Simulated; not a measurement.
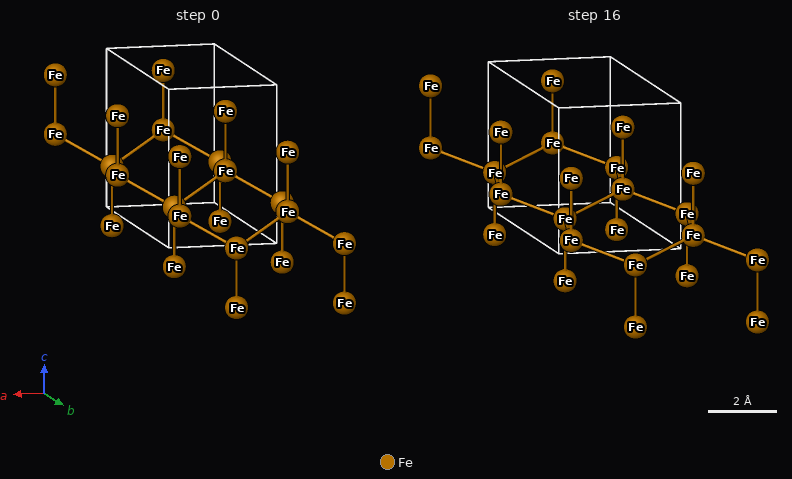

The structure of a crystal of Fe (built on the lonsdaleite_194 type) (coarse preliminary run) before (left) and after (right) a relaxation, at one scale.

The picture is a ball-and-stick view of the cell of the calculation, repeated 2 × 3 × 1 with one cell outlined, seen from a free direction.

Case: lonsdaleite type (P6_3/mmc, No. 194).

All numbers below come from an electronic-structure code, DFT PBE, scalar-relativistic, plane waves, PAW. Set-up: plane-wave cutoff 420 eV; k-point mesh 6 × 6 × 4; occupations gaussian; smearing width 0.1 eV; no spin polarisation; cell and atoms relaxed; force threshold 0.04 eV/Å; at most 70 steps.

**What changed between the two?**

The energy falls by 1.500 eV per cell of the calculation in 12 accepted moves (16 points after the start). Largest force component: 0.081 eV/Å at the start, 0.0024 eV/Å at the end. The pressure goes from 45.43 to −0.04 GPa. The line search rejected the trial steps at points 7, 10 of the run. The SCF was repeated twice at an unchanged geometry on a basis and grid sized afresh for the cell, which shifted the energy by 0.114 eV per cell of the calculation at most. The largest moves relative to the cell, 0.12 Å, are those of Fe atoms. The drawn cell changes as follows: a = b 3.221 → 3.642 Å (+13.1 %), c 5.315 → 4.886 Å (−8.1 %); the volume changes by +17.5 %. Some distances before and after: Fe–Fe 1.975 → 2.134 Å, Fe–Fe 1.993 → 2.081 Å. Bond angles that change, for instance: Fe–Fe–Fe 109.7° → 99.8°, Fe–Fe–Fe 109.3° → 117.2°. The space group stays P6_3/mmc (No. 194). The run took about 30 core-seconds on a shared host.
